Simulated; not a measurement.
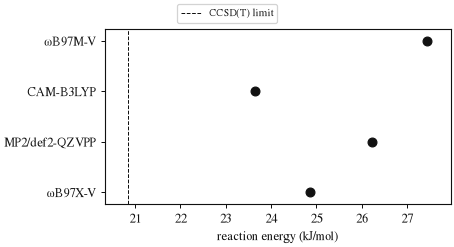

Electronic reaction energy of C₂H₇GaO (OC[CH2][GaH2]) + CH₅BTe (CB[TeH]) → CH₆BGaTe (C[B]([GaH2])[TeH]) + C₂H₆O (CCO) (SMILES in brackets) at several levels (functionals in def2-TZVPP unless a basis is named), isolated molecules at PBE0-D4 triple-zeta geometries, minima by their frequencies, no zero-point or thermal terms. The line is frozen-core CCSD(T) at the basis limit (MP2 extrapolated from triple and quadruple zeta, plus CCSD(T) less MP2 in a smaller set). No dispersion term is added to CAM-B3LYP. The distance of MP2/def2-QZVPP to the limit includes basis error. Core potentials past Kr. The limit lies 5.1 kJ/mol from CCSD(T)/def2-TZVPP, so the line itself is uncertain by a part of that.

Which level comes closest to the line (CCSD(T) limit), and which misses most?

Closest CAM-B3LYP (23.6 kJ/mol), against 20.9 kJ/mol; farthest ωB97M-V (27.4 kJ/mol).

What range do the values span, the line included?

From 20.9 kJ/mol (CCSD(T) limit) to 27.4 kJ/mol (ωB97M-V).

Caveats: no scalar relativity up to krypton; outer-core shells are correlated without core-valence functions, which makes the correlated values less sure; spin-orbit coupling is left out, and with Te it can shift these values; one conformer of each flexible molecule.
